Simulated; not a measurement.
C2H6AlN (SMILES CC#[N+][AlH3-])

Input file:

```
crystal:
  periodic: [false, false, false]
  atoms:
    - {symbol: C, position_ang: [-0.999485, 1.544275, -1.216615]}
    - {symbol: C, position_ang: [-0.344544, 0.533473, -0.424361]}
    - {symbol: N, position_ang: [0.175329, -0.267746, 0.204018]}
    - {symbol: Al, position_ang: [1.099639, -1.682268, 1.317887]}
    - {symbol: H, position_ang: [-1.498882, 2.258542, -0.560028]}
    - {symbol: H, position_ang: [-1.738390, 1.077149, -1.869667]}
    - {symbol: H, position_ang: [-0.261072, 2.068992, -1.824979]}
    - {symbol: H, position_ang: [0.538134, -2.991143, 0.588623]}
    - {symbol: H, position_ang: [0.490976, -1.317101, 2.751959]}
    - {symbol: H, position_ang: [2.621295, -1.275272, 1.036162]}
basis:
  gaussian: {orbitals: def2-TZVPP}
hamiltonian: {xc: pbe0, dispersion: d4}
output: {orbitals: {seedname: orbitals}}
```

Run with:

```sh
dft run in.yaml --threads 2 --pin off --events-out ev --progress --plain --max-ram 22528MiB --backend cpu
```

Geometry: PBE0-D4/def2-TZVP.

Computed with an electronic-structure code, RKS PBE0-D4/def2-TZVPP.

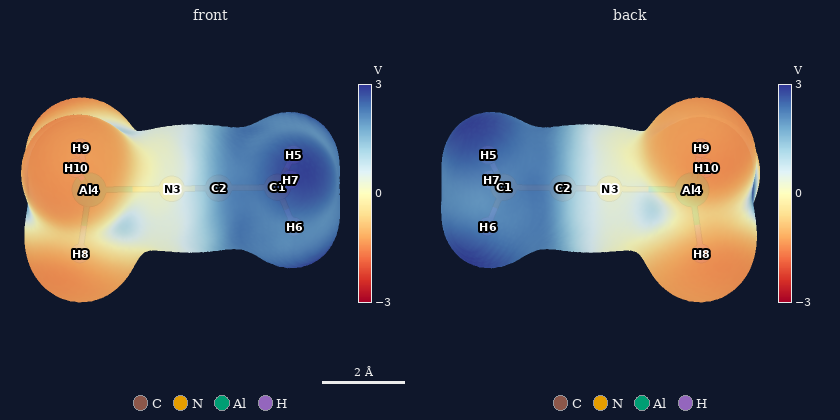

Figure 1. The molecular electrostatic potential painted on the density surface at 0.004 e/bohr³, seen from the front and from behind; red is negative and blue positive.

### Describe the electrostatic potential map.

The most negative region (about −1.4 V) lies over H8, H9 and H10, the most positive (about +2.9 V) over H5, H6 and H7.

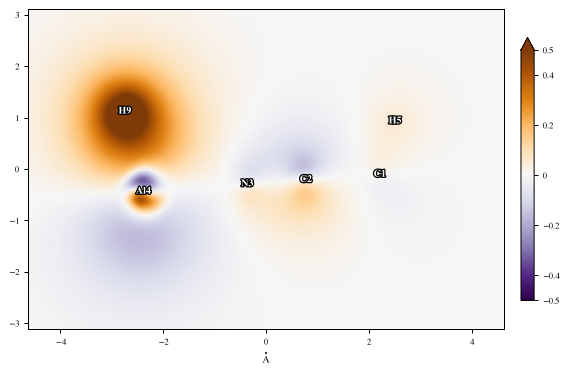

Figure 2. The HOMO on the plane of atoms N3, Al4 and H9 (values in Å⁻³ᐟ²; the overall sign is arbitrary).

### What is the character of this orbital?

By Hirshfeld shares it lies mainly on H9 (about 40 %), Al4 (about 35 %) and H8 (about 20 %). It is one of a degenerate set, so its orientation is arbitrary. Its energy is −7.15 eV.

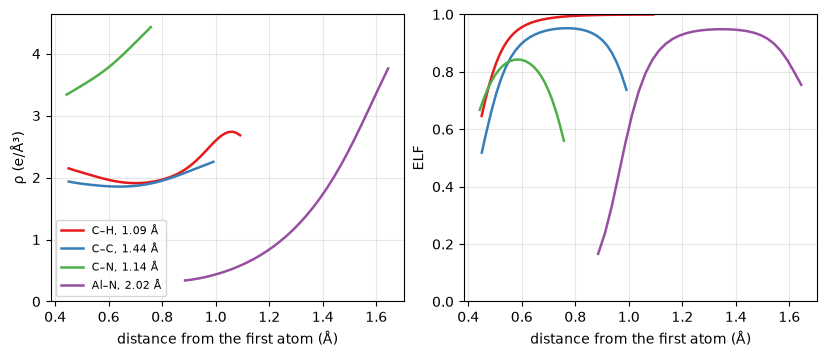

Figure 3. Electron density and electron localisation function along straight lines between neighbouring atoms. The curves leave out the atomic cores.

### What can be read from the curves?

C–H (1.09 Å): ρ at the midpoint is about 2 e/Å³; the ELF climbs to about 1 towards the hydrogen, as it does in any bond to H: an ordinary covalent bond to hydrogen.
C–C (1.44 Å): ρ is about 1.9 e/Å³ halfway; the ELF peaks at about 0.95 between the atoms (a covalent bond).
C–N (1.14 Å): the density is about 3.7 e/Å³ at the midpoint; the ELF peaks at about 0.85 between the atoms; a short, multiple covalent bond.
Al–N (2.02 Å): the density is about 0.45 e/Å³ at the midpoint; the ELF peaks at about 0.95 in the valence shell of N, 0.7 Å from its nucleus, and is about 0.65 at the midpoint.

Run time: a run of the PBE0-D4/def2-TZVPP single point behind this (10 atoms in its input) took 2.4 s of wall time on 2 threads of AMD EPYC 7R13. The host was shared, and the program was a development build.
